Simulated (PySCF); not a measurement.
C₂H₈Ge₂O: NMR shielding calculation

- system: C₂H₈Ge₂O, SMILES C=[CH][GeH2][O][GeH3]
- method: GIAO PBE0/pcSseg-1 NMR shielding, non-relativistic, gas phase (PySCF 2.14.0)

The geometry comes from this level: GFN2-xTB. It belongs to a series of runs on one base structure; here: PBE0/pcSseg-1; grid level 3; guess sap. Figures and captions count atoms from 1; the log counts them from 0 in places.

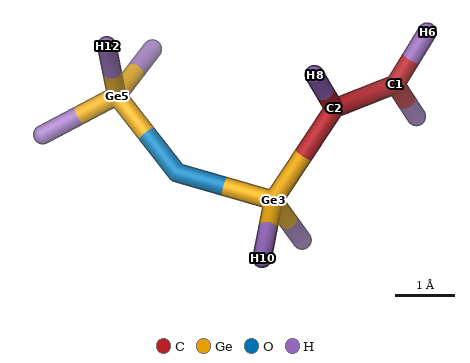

**Figure 1.** The input geometry (stick view, seen at a tilt; atoms are numbered from 1 in the order of the input). Sticks mark near contacts. Bond lengths as drawn: C–C 1.32 Å, C–Ge 1.95 Å, C–H 1.08 Å, Ge–H 1.50 to 1.51 Å and Ge–O 1.73 to 1.76 Å.

**Input file**
```
{"job": {"kind": "nmr", "xc": "PBE0", "basis": "pcSseg-1", "pop": true, "scf": {"guess": "sap"}, "grid": 3}, "charge": 0, "multiplicity": 1}
C     -2.034160    -0.888449    -1.361521
C     -1.522486    -0.317102    -0.283694
Ge    -0.426338     1.299635    -0.329714
O      1.170206     0.939738     0.310999
Ge     2.294098    -0.323384     0.683336
H     -2.613165    -1.799382    -1.318412
H     -1.900588    -0.455767    -2.341609
H     -1.671159    -0.775725     0.687995
H     -0.193192     1.806852    -1.732964
H     -0.878237     2.410447     0.585454
H      2.387612    -1.278344    -0.474437
H      1.809751    -1.033932     1.916018
H      3.573270     0.415899     0.918324
```

The first line tells a small driver script what to run in PySCF; the rest is the geometry in Å.

Hardware: 1 CPU thread, shared host.

Command:
```bash
OMP_NUM_THREADS=1 python <driver script> task.json out
```

**What the program printed**
```
final grid: 162064 points
cycle   1  E = -4269.5018472773  dE =  3.588e+01  |g| = 6.538e+00  |ddm| = 2.170e+01
cycle   2  E = -3837.9404702762  dE =  4.316e+02  |g| = 2.793e+01  |ddm| = 1.106e+02
cycle   3  E = -4080.2347509294  dE = -2.423e+02  |g| = 2.154e+01  |ddm| = 1.032e+02
cycle   4  E = -4110.6610898540  dE = -3.043e+01  |g| = 1.971e+01  |ddm| = 6.528e+00
cycle   5  E = -4130.0000807474  dE = -1.934e+01  |g| = 1.902e+01  |ddm| = 5.998e+00
cycle   6  E = -4132.2432540713  dE = -2.243e+00  |g| = 1.851e+01  |ddm| = 1.195e+00
cycle   7  E = -4157.2113547628  dE = -2.497e+01  |g| = 1.646e+01  |ddm| = 9.859e+00
cycle   8  E = -4247.5504536988  dE = -9.034e+01  |g| = 1.126e+01  |ddm| = 9.235e+00
cycle   9  E = -4259.0953285759  dE = -1.154e+01  |g| = 1.077e+01  |ddm| = 1.270e+01
cycle  10  E = -4086.3221544803  dE =  1.728e+02  |g| = 1.915e+01  |ddm| = 5.694e+01
cycle  11  E = -4268.1348257486  dE = -1.818e+02  |g| = 8.096e+00  |ddm| = 5.187e+01
cycle  12  E = -4287.3336104486  dE = -1.920e+01  |g| = 5.381e+00  |ddm| = 2.710e+01
cycle  13  E = -4303.6162106756  dE = -1.628e+01  |g| = 4.185e+00  |ddm| = 2.445e+01
cycle  14  E = -4308.9585595639  dE = -5.342e+00  |g| = 5.693e-01  |ddm| = 4.892e+00
cycle  15  E = -4309.0791438312  dE = -1.206e-01  |g| = 1.252e-01  |ddm| = 9.277e-01
cycle  16  E = -4309.0824779038  dE = -3.334e-03  |g| = 5.848e-02  |ddm| = 1.629e-01
cycle  17  E = -4309.0828080211  dE = -3.301e-04  |g| = 3.482e-02  |ddm| = 6.319e-02
cycle  18  E = -4309.0831247178  dE = -3.167e-04  |g| = 1.315e-02  |ddm| = 2.885e-02
cycle  19  E = -4309.0831516435  dE = -2.693e-05  |g| = 6.241e-03  |ddm| = 9.404e-03
cycle  20  E = -4309.0831622673  dE = -1.062e-05  |g| = 2.551e-03  |ddm| = 7.515e-03
cycle  21  E = -4309.0831639939  dE = -1.727e-06  |g| = 6.688e-04  |ddm| = 2.965e-03
cycle  22  E = -4309.0831640720  dE = -7.819e-08  |g| = 1.169e-04  |ddm| = 5.161e-04
cycle  23  E = -4309.0831640745  dE = -2.420e-09  |g| = 3.067e-05  |ddm| = 1.207e-04
cycle  24  E = -4309.0831640746  dE = -1.673e-10  |g| = 6.456e-06  |ddm| = 2.749e-05
converged SCF energy = -4309.0831640746

GIAO shielding tensors (ppm)
atom      isotropic    diamagn.    paramagn.     s11        s22        s33       span
  0 C       44.069     254.035    -209.966    -80.514     49.097    163.623    244.137
  1 C       42.958     261.561    -218.604    -73.753     32.135    170.491    244.244
  2 Ge    1348.013    2755.392   -1407.379   1265.336   1295.819   1482.884    217.547
  3 O      360.181     409.440     -49.259    255.377    386.890    438.278    182.901
  4 Ge    1409.203    2756.654   -1347.451   1285.632   1301.192   1640.786    355.155
  5 H       25.124      29.365      -4.242     21.827     24.495     29.048      7.221
  6 H       25.469      31.222      -5.753     21.419     24.532     30.455      9.036
  7 H       24.920      33.420      -8.501     22.332     24.381     28.047      5.716
  8 H       26.455      29.480      -3.025     19.876     22.247     37.242     17.367
  9 H       26.230      28.662      -2.432     19.300     21.907     37.484     18.184
 10 H       26.711      29.783      -3.072     19.725     23.281     37.128     17.403
 11 H       26.696      29.763      -3.067     19.624     22.923     37.541     17.917
 12 H       26.726      28.602      -1.876     19.567     22.397     38.214     18.647
```

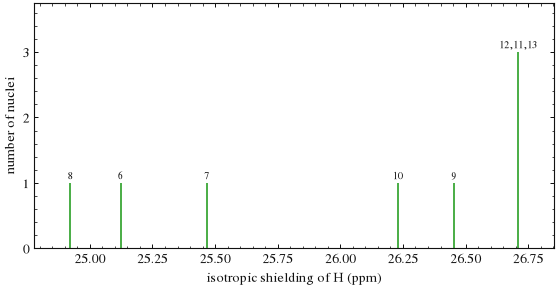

**Figure 2.** Isotropic shieldings of the hydrogen nuclei in this fixed geometry, labelled by atom number; shielding grows to the right, so chemical shift grows to the left. The least shielded is H8 (24.9 ppm), the most shielded H13 (26.7 ppm).

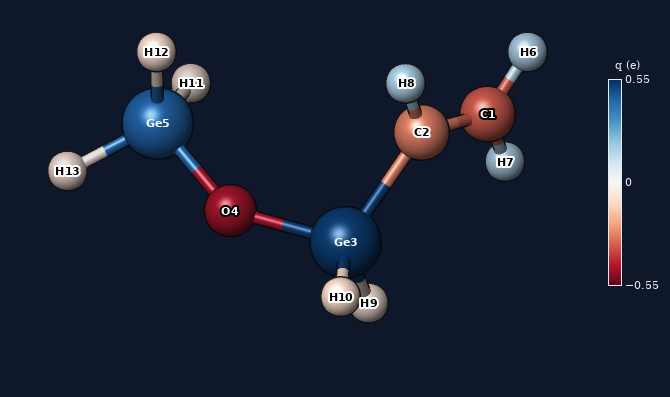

**Figure 3.** ESP-fitted charges, as the colour of each atom (ball-and-stick view, seen at a tilt; atoms are numbered from 1 in the order of the input). By element: C −0.33 to −0.28, Ge +0.44 to +0.52, O −0.46 and H −0.09 to +0.17 e.

**Key numbers**

```json
{"quantity": "outcome", "value": "converged"}
{"quantity": "total energy", "value": "−4309.083164 hartree"}
{"quantity": "HOMO", "value": "−7.89 eV"}
{"quantity": "LUMO", "value": "−0.65 eV"}
{"quantity": "dipole moment", "value": "1.53 D"}
{"quantity": "isotropic shielding, C", "value": "43.0 to 44.1 ppm"}
{"quantity": "isotropic shielding, Ge", "value": "1348.0 to 1409.2 ppm"}
{"quantity": "isotropic shielding, O", "value": "360.2 ppm"}
{"quantity": "isotropic shielding, H", "value": "24.9 to 26.7 ppm"}
{"quantity": "wall time", "value": "41 s"}
{"quantity": "peak memory", "value": "0.77 GiB"}
```

Settings chosen away from the usual ones: PBE0/pcSseg-1; grid level 3; guess sap. Spin–orbit coupling is left out, which matters for the heavy atoms.

Hardware: one thread of Arm Neoverse V1. The machine was shared with other jobs.
